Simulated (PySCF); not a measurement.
C$_{3}$H$_{11}$OPSi$_{2}$: NMR shielding calculation

- system: C$_{3}$H$_{11}$OPSi$_{2}$
- method: GIAO PBE0/pcSseg-1 NMR shielding, non-relativistic, gas phase (PySCF 2.14.0)

The geometry comes from this level: GFN2-xTB, MD frame at 1000 fs, 300 K. It belongs to a series of runs on one base structure; here: MD frame at 1000 fs, 300 K. Figures and captions count atoms from 1; the log counts them from 0 in places.

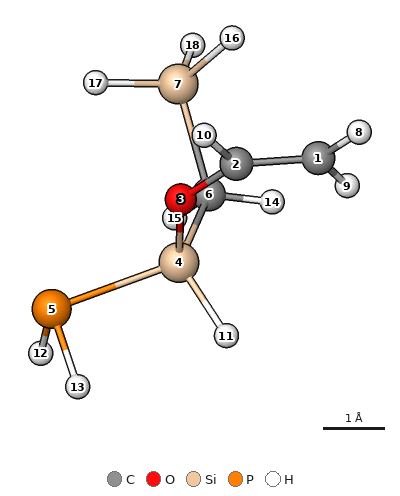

**Figure 1.** The structure (ball-and-stick view, seen at a tilt; atoms are numbered from 1 in the order of the input).

### Key numbers

```tsv
quantity	value
outcome	converged
total energy	−1115.828606 hartree
HOMO	−6.81 eV
LUMO	−0.41 eV
dipole moment	2.00 D
isotropic shielding, C	23.4 to 189.1 ppm
isotropic shielding, O	191.7 ppm
isotropic shielding, Si	340.9 to 424.8 ppm
isotropic shielding, P	576.2 ppm
isotropic shielding, H	24.4 to 32.0 ppm
hardware	1 CPU thread, shared host
wall time	85 s
peak memory	0.94 GiB
```

### The input
```
{"job": {"kind": "nmr", "xc": "PBE0", "basis": "pcSseg-1", "pop": false}, "charge": 0, "multiplicity": 1}
C     -1.839800     1.385000     0.470000
C     -1.934000     0.232000    -0.240000
O     -1.093000    -0.810500    -0.321700
Si     0.244500    -1.377900     0.471000
P      0.018400    -3.534100    -0.127500
C      1.700400    -0.250600    -0.182800
Si     1.491200     0.393900    -1.944800
H     -2.610700     2.141900     0.535200
H     -0.936800     1.550200     1.093100
H     -2.805000     0.033200    -0.910100
H     -0.192900    -1.470600     1.913300
H      1.317300    -4.043100     0.328000
H     -0.372100    -3.955300     1.169000
H      1.851000     0.528600     0.521900
H      2.573200    -0.890500    -0.220100
H      0.470700     1.507000    -2.016500
H      1.085100    -0.713400    -2.747700
H      2.765800     1.023200    -2.352800
```

The first line tells a small driver script what to run in PySCF; the rest is the geometry in Å.

Launched with:
```bash
OMP_NUM_THREADS=1 python <driver script> task.json out
```

### What the program printed
```
coarse grid: 16040 points
cycle   1  E = -1115.6837464382  dE =  4.357e-01  |g| = 6.817e-01  |ddm| = 3.738e+00
cycle   2  E = -1115.5949028421  dE =  8.884e-02  |g| = 9.701e-01  |ddm| = 1.339e+00
cycle   3  E = -1115.7732855010  dE = -1.784e-01  |g| = 1.358e-01  |ddm| = 8.953e-01
cycle   4  E = -1115.7765222761  dE = -3.237e-03  |g| = 5.371e-02  |ddm| = 1.419e-01
cycle   5  E = -1115.7772014411  dE = -6.792e-04  |g| = 1.650e-02  |ddm| = 5.391e-02
cycle   6  E = -1115.7772693927  dE = -6.795e-05  |g| = 3.821e-03  |ddm| = 1.707e-02
cycle   7  E = -1115.7772726845  dE = -3.292e-06  |g| = 8.709e-04  |ddm| = 3.996e-03
final grid: 139704 points
cycle   8  E = -1115.8285855299  dE = -1.955e-05  |g| = 1.002e-02  |ddm| = 2.589e-02
cycle   9  E = -1115.8285581172  dE =  2.741e-05  |g| = 1.539e-02  |ddm| = 1.818e-02
cycle  10  E = -1115.8286055557  dE = -4.744e-05  |g| = 1.764e-03  |ddm| = 1.189e-02
cycle  11  E = -1115.8286062792  dE = -7.235e-07  |g| = 3.230e-04  |ddm| = 1.785e-03
cycle  12  E = -1115.8286063021  dE = -2.296e-08  |g| = 1.120e-04  |ddm| = 3.278e-04
cycle  13  E = -1115.8286063053  dE = -3.144e-09  |g| = 2.360e-05  |ddm| = 1.113e-04
cycle  14  E = -1115.8286063054  dE = -1.260e-10  |g| = 7.958e-06  |ddm| = 2.778e-05
```

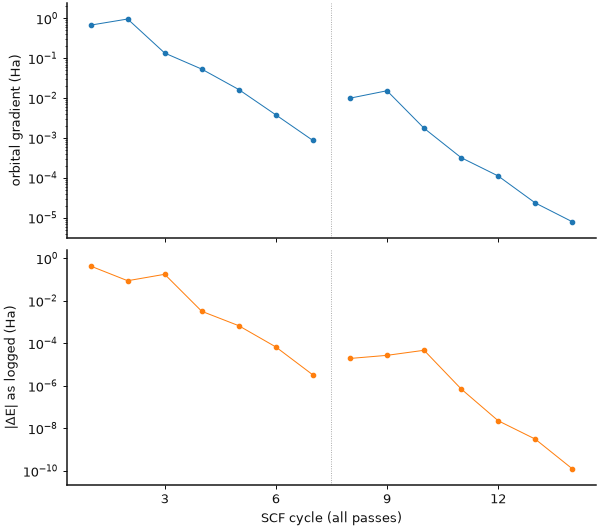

**Figure 2.** Convergence of the self-consistent field: orbital gradient and size of the energy change against the SCF cycle. The dotted line marks the change from a coarse to the final integration grid. The first 7 cycles use a coarse grid, the final grid takes over at cycle 8, and the field converges after 14 cycles in all.

```
converged SCF energy = -1115.8286063054

GIAO shielding tensors (ppm)
atom      isotropic    diamagn.    paramagn.     s11        s22        s33       span
  0 C       88.440     260.147    -171.707    -11.256    117.607    158.968    170.225
  1 C       23.429     247.193    -223.764    -87.850     53.770    104.368    192.218
  2 O      191.680     400.410    -208.729    111.396    156.937    306.708    195.311
  3 Si     340.933     881.152    -540.219    266.878    337.866    418.055    151.178
  4 P      576.226     965.907    -389.681    461.265    598.871    668.543    207.278
  5 C      189.116     259.151     -70.036    168.311    191.390    207.646     39.336
  6 Si     424.795     880.452    -455.657    389.617    419.703    465.066     75.449
  7 H       26.669      29.712      -3.044     25.044     25.907     29.055      4.012
  8 H       26.945      34.892      -7.947     24.317     25.384     31.135      6.819
  9 H       24.406      28.039      -3.633     20.371     25.765     27.082      6.711
 10 H       24.787      30.746      -5.959     20.589     24.539     29.234      8.645
 11 H       29.026      27.807       1.220     24.415     26.701     35.962     11.547
 12 H       29.451      29.115       0.337     24.548     26.728     37.078     12.530
 13 H       31.527      34.758      -3.230     27.023     28.706     38.853     11.830
 14 H       31.989      31.432       0.557     26.881     29.773     39.314     12.432
 15 H       26.930      29.658      -2.728     22.896     26.865     31.027      8.131
 16 H       27.964      30.247      -2.283     24.032     27.365     32.494      8.462
 17 H       27.452      28.747      -1.295     23.809     25.080     33.468      9.659
```

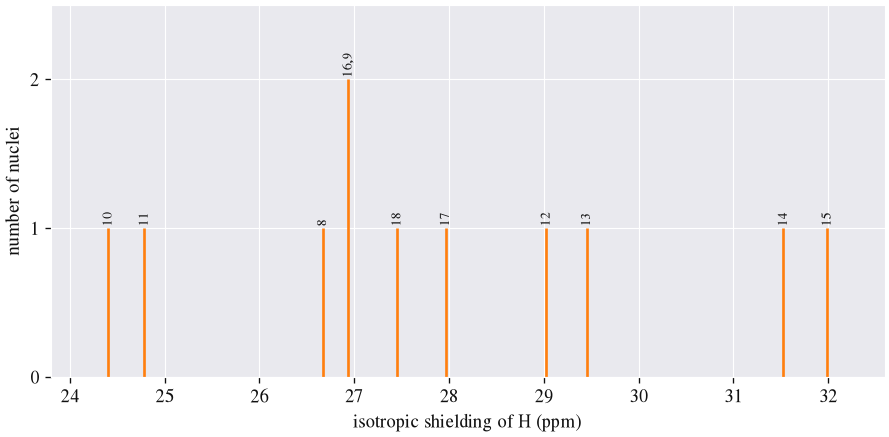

**Figure 3.** Isotropic shieldings of the hydrogen nuclei in this fixed geometry, labelled by atom number; shielding grows to the right, so chemical shift grows to the left. The least shielded is H10 (24.4 ppm), the most shielded H15 (32.0 ppm).

Hardware: one thread of Intel Xeon at 2.5 GHz. The machine was shared with other jobs.
